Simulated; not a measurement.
Single-point calculation of WSe$_{2}$

System: WSe$_{2}$ (slab, 6 atoms in the cell).
Method: DFT, PBE, dispersion d3bj, plane waves, PAW, no spin polarisation.

Figures and captions count atoms from 1; the log counts them from 0 in places.

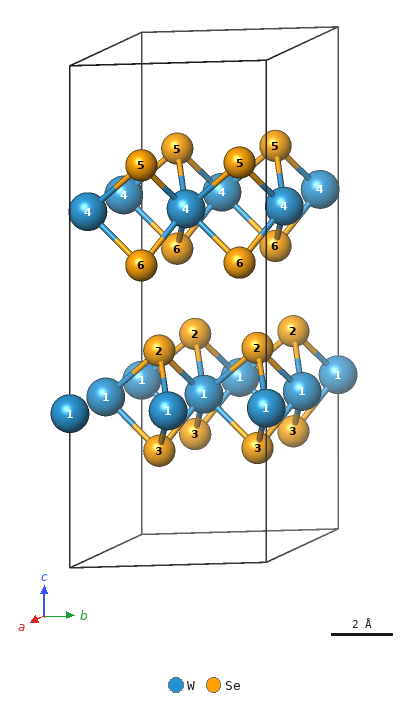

*The structure as given in the input (ball-and-stick view of the 2 × 2 repeat of the cell, with the vacuum cut short, seen slightly off an axis; atoms are numbered from 1 in the order of the input). An atom can appear more than once, as a periodic image.*

Near neighbours in the periodic cell (some may lie outside the picture): W has 6 Se at 2.53 to 2.54 Å; Se has 3 W at 2.53 to 2.54 Å.

Input
```yaml
crystal:
  lattice:
    - [3.2856889186, 0.0, 0.0]
    - [-1.6428444593, 2.8454900724, 0.0]
    - [0.0, 0.0, 46.075649408]
  atoms:
    - { symbol: W, position: [0.0, 0.0, 0.4293656438] }
    - { symbol: Se, position: [0.3332521968, 0.6665043936, 0.4658678706] }
    - { symbol: Se, position: [0.3334458533, 0.6668917067, 0.3928207347] }
    - { symbol: W, position: [0.5, 0.0, 0.5706343562] }
    - { symbol: Se, position: [0.8334458533, 0.6668917067, 0.6071792653] }
    - { symbol: Se, position: [0.8332521968, 0.6665043936, 0.5341321294] }
  periodic: [true, true, false]
basis:
  ecutwfc: 420
kpoints:
  mp_grid: { grid: [12, 12, 1] }
hamiltonian:
  xc: pbe
  dispersion: d3bj
scf:
  occupations: { method: gaussian, width: 0.15 }
  mixing: { preconditioner: none }
output:
  forces: true
  eigenvalues: true
  stress: true
```

Command:
```bash
dft run input.yaml --threads 2 --pin off --max-ram 5120MiB --backend cpu --events-out ev --progress --plain --runs-dir out
```

The program's output
```
Engine: dft, aarch64-unknown-linux-gnu
Pseudopotentials: kind: paw
Pseudopotential: W, paw, valence charge 14, recommended cutoff 420 eV (normal), W.paw
Pseudopotential: Se, paw, valence charge 16, recommended cutoff 420 eV (normal), Se.paw
Functional definition: PBE
  parameter kappa = 0.804
  parameter beta = 0.06672455060314922
  exchange = pbe_x(kappa = kappa, mu = beta*pi^2/3)
  correlation = pbe_c(beta = beta)
Crystal: 6 atoms, lattice volume = 430.779 Å³
Basis set: ecut = 420 eV, 8553 PW (Γ), exchange–correlation on 48×48×640 points (8 copies of the dense FFT grid, shifted against one another)
Bands: 56, of which v1, the nominal top of the filled ones, is band 46 counted from 1 (45 counted from 0)
Symmetry: 4 space group operations
Space group: Aem2 (ITA 39), of the structure as read, at distance tolerance 7.6e-5 Å
k-points: 43 of 144 (time reversal used)
Non-local potential: W, projectors of the file, l = 0: 3, l = 1: 2, l = 2: 2, l = 3: 1
Non-local potential: Se, projectors of the file, l = 0: 2, l = 1: 2, l = 2: 3, l = 3: 1
PAW form: soft (Blöchl's): semilocal exchange-correlation on the pseudo side does not see the compensation charge
PAW one-centre angular grid: W, 590 points (default); XC on 64 Gauss nodes
PAW one-centre angular grid: Se, 590 points (default); XC on 64 Gauss nodes
Initial density: superposition of atomic densities (neutral atoms: chi_scale 0, normalization atom), corrected by the library's trained network
Initial wavefunctions: pseudopotential atomic-orbital guess
Functional: x = pbe(κ = 0.804, μ = 0.2195149727645171), c = pbe(β = 0.06672455060314922)
SCF iter   1: F=—  HF=-42651.611396 eV  |F-HF|=—  |Δ(HF+E_count)|=         —  Δρ=2.51e-3  dr2=5.18e-2  ethr=1.77e-3  ⟨swp⟩=13.2  Hψ=13480  notcnv=0
SCF iter   2: F=—  HF=-42651.701468 eV  |F-HF|=—  |Δ(HF+E_count)|=   9.01e-2  Δρ=3.87e-3  dr2=9.46e-1  ethr=5.63e-5  ⟨swp⟩=4.3  Hψ=6267  notcnv=0  defer=125
SCF iter   3: F=—  HF=-42651.619862 eV  |F-HF|=—  |Δ(HF+E_count)|=   8.16e-2  Δρ=1.20e-3  dr2=8.55e-3  ethr=5.63e-5  ⟨swp⟩=3.5  Hψ=4323  notcnv=0  defer=125
SCF iter   4: F=—  HF=-42651.625225 eV  |F-HF|=—  |Δ(HF+E_count)|=   5.36e-3  Δρ=1.12e-3  dr2=2.03e-2  ethr=9.29e-6  ⟨swp⟩=3.4  Hψ=3956  notcnv=0  defer=107  recentre
SCF iter   5: F=—  HF=-42651.622667 eV  |F-HF|=—  |Δ(HF+E_count)|=   2.56e-3  Δρ=1.51e-4  dr2=1.09e-4  ethr=9.29e-6  ⟨swp⟩=2.7  Hψ=3331  notcnv=0  defer=107
SCF iter   6: F=—  HF=-42651.622700 eV  |F-HF|=—  |Δ(HF+E_count)|=   3.28e-5  Δρ=5.98e-5  dr2=7.75e-6  ethr=1.19e-7  ⟨swp⟩=3.8  Hψ=4963  notcnv=0  defer=95
SCF iter   7: F=—  HF=-42651.622616 eV  |F-HF|=—  |Δ(HF+E_count)|=   8.31e-5  Δρ=1.27e-5  dr2=4.76e-7  ethr=8.42e-9  ⟨swp⟩=3.5  Hψ=5370  notcnv=0  defer=86
SCF iter   8: F=-42651.622617 eV  HF=-42651.622617 eV  |F-HF|=3.60e-7  |Δ(HF+E_count)|=   4.72e-7  Δρ=4.46e-6  dr2=4.23e-8  ethr=1.09e-10  ⟨swp⟩=20.3  Hψ=16291  notcnv=0
SCF 1 converged in 8 iterations: F = -42651.622617 eV  dr2 = 4.23e-8
  greatest PAW one-centre occupation: 1.000 electrons in one spin orbital (limit 2), on the Se atom at site 5 (counted from 0), in its partial waves of l = 2
```

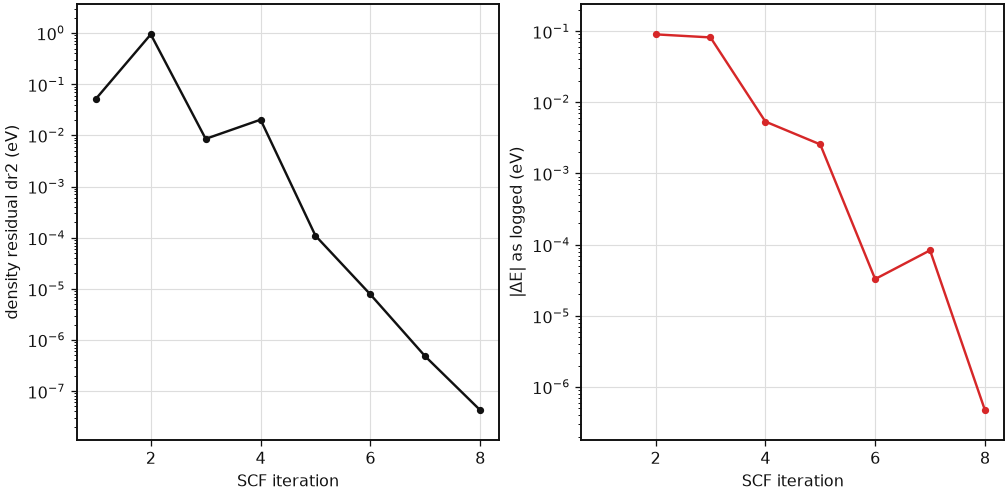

*Convergence of the self-consistent field: density residual dr2 and size of the energy change against the SCF iteration.*

The residual falls unevenly and jumps up by a factor of two or more 2 times on the way down.

```
SCF converged after 8 iterations
Free energy (F): -42651.622617 eV
Harris-Foulkes:  -42651.622617 eV  (|F-HF|=3.60e-7)
Internal energy: -42651.622617 eV  (E = F + TS)
E sigma→0 (E₀):  -42651.622617 eV
Fermi energy:    -4.294253 eV
--- Per-component energies (eV) ---
  E_band       = -3312.432947
  E_kinetic    = 1378.714231
  E_local      = -617437.925040  (includes V_loc(G=0)·N_el)
  E_nonlocal   = -2379.801923
  E_hartree    = 307687.842248
  E_xc         = -952.824183
  E_vxc        = -873.217204  (∫ρ·V_xc dr)
  E_paw        = -24771.084542  (= ΣΔE_a)
  E_vpaw       = 624.129529  (= ΣTr[D̂ρ^β])
  E_aug_tail   = -0.002505  (compensation charges beyond the density's cutoff)
  E_ewald      = 293825.850570
  E_disp       = -2.391473  (pairwise vdW)
  E_smearing   = -0.000000  (= −TS)
  E_closure    = 0.000000  (closes the sum)
  Σ components = -42651.622617   (vs F -42651.622617, Δ=0.00e0)
--- Forces (eV/Å), atoms counted from 1 ---
  atom   1  W      0.00000000     0.00032059    -0.00030204
  atom   2  Se     0.00000000     0.00002379     0.00348658
  atom   3  Se    -0.00000000    -0.00034441    -0.00492295
  atom   4  W      0.00000000     0.00032059     0.00030204
  atom   5  Se    -0.00000000    -0.00034441     0.00492295
  atom   6  Se     0.00000000     0.00002379    -0.00348658
  max |Σ_I F_I| component: 5.33e-8 eV/Å
--- 2D stress c σ (N/m, compression-positive) ---
        0.153428       0.000000       0.000000
        0.000000      -0.416848       0.000000
        0.000000       0.000000       0.000000
  P = ½ c Tr σ = -0.1317 N/m
--- Band table (eV; the first three rows and the last of 43) ---
  k-point 0: bands = ["-79.0204", "-79.0204", "-52.6121", "-52.6120", "-52.6120", "-52.6120", "-52.5991", "-52.5991", "-52.5991", "-52.5991", "-52.5849", "-52.5843", "-52.5839", "-52.5838", "-52.5728", "-52.5723", "-52.5665", "-52.5665", "-52.5663", "-52.5663", "-52.5529", "-52.5529", "-43.3106", "-43.3105", "-43.1710", "-43.1710", "-43.1705", "-43.1705", "-19.9677", "-19.8341", "-18.7569", "-18.5503", "-11.6376", "-11.0724", "-7.9027", "-7.3852", "-7.3782", "-7.3714", "-7.3644", "-6.7438", "-6.2647", "-6.2503", "-6.2378", "-6.2266", "-5.6607", "-4.9638", "-2.1899", "-2.1115", "-2.0636", "-2.0391", "-1.9769 (-1.9769°)", "-1.9510 (-1.9510°)", "-1.8999 (-1.8999°)", "-1.8269 (-1.8268°)", "-0.6820", "-0.5715"]
  k-point 1: bands = ["-79.0197", "-79.0197", "-52.6120", "-52.6120", "-52.6118", "-52.6117", "-52.5991", "-52.5991", "-52.5988", "-52.5988", "-52.5849", "-52.5844", "-52.5841", "-52.5839", "-52.5726", "-52.5721", "-52.5665", "-52.5665", "-52.5665", "-52.5665", "-52.5527", "-52.5527", "-43.3073", "-43.3073", "-43.1866", "-43.1866", "-43.1748", "-43.1748", "-19.8631", "-19.7290", "-18.7008", "-18.4984", "-11.5048", "-10.9370", "-8.0291", "-7.6985", "-7.6874", "-7.2846", "-7.2609", "-7.1100", "-6.4448", "-6.4049", "-6.3319", "-6.0993", "-5.6591", "-5.0443", "-2.4775", "-2.3397", "-2.3342", "-2.1868", "-2.1422", "-2.0070", "-1.9383", "-1.8114 (-1.8114°)", "-0.3892", "-0.3490"]
  k-point 2: bands = ["-79.0178", "-79.0178", "-52.6120", "-52.6120", "-52.6109", "-52.6109", "-52.5991", "-52.5991", "-52.5980", "-52.5980", "-52.5851", "-52.5845", "-52.5844", "-52.5842", "-52.5722", "-52.5717", "-52.5668", "-52.5668", "-52.5666", "-52.5666", "-52.5523", "-52.5523", "-43.2983", "-43.2983", "-43.2302", "-43.2302", "-43.1849", "-43.1849", "-19.5629", "-19.4277", "-18.5401", "-18.3497", "-11.1358", "-10.5632", "-8.4809", "-8.4470", "-8.3659", "-7.7685", "-7.0127", "-6.9748", "-6.8605", "-6.8213", "-6.6505", "-6.1624", "-5.7663", "-5.3732", "-3.1553", "-2.7764", "-2.5637", "-2.4623", "-2.2980", "-2.2259", "-1.5744", "-1.4158 (-1.4158°)", "0.0475", "0.0769"]
  k-point 42: bands = ["-79.0100", "-79.0100", "-52.6110", "-52.6110", "-52.6086", "-52.6086", "-52.5980", "-52.5980", "-52.5957", "-52.5957", "-52.5861", "-52.5861", "-52.5848", "-52.5847", "-52.5704", "-52.5704", "-52.5680", "-52.5680", "-52.5672", "-52.5672", "-52.5507", "-52.5507", "-43.3629", "-43.3629", "-43.2705", "-43.2705", "-43.2610", "-43.2610", "-17.9479", "-17.8938", "-17.6782", "-17.6363", "-10.6324", "-10.5999", "-10.0671", "-10.0494", "-9.1909", "-9.1117", "-8.6373", "-8.4195", "-8.3224", "-8.2253", "-7.1602", "-6.9539", "-5.6045", "-5.5322", "-3.2229", "-2.8192", "-2.2340", "-2.2061", "-2.1251", "-2.0932", "-0.4361", "-0.4343", "0.9092", "1.4355"]
  ° read free of the cell's end (the report's vacuum.weakly_bound_levels)
```

Results in brief

```csv
quantity,value
outcome,converged
electrons treated,92
free energy,−42651.6226 eV
Fermi energy,−4.294 eV
gap on the k-point mesh,1.36 eV
largest force (length of the vector),0.005 eV/Å
hardware,"2 threads of Arm Neoverse V1, 24 GiB of memory available, shared host"
wall time,55 s (CPU time 1.8 min)
peak memory,1.1 GiB
```

Notes

Settings chosen away from the usual ones: scf.mixing.preconditioner set to none; scf.occupations.width set to 0.15 (from 0.02). Spin–orbit coupling is left out, which matters for W.
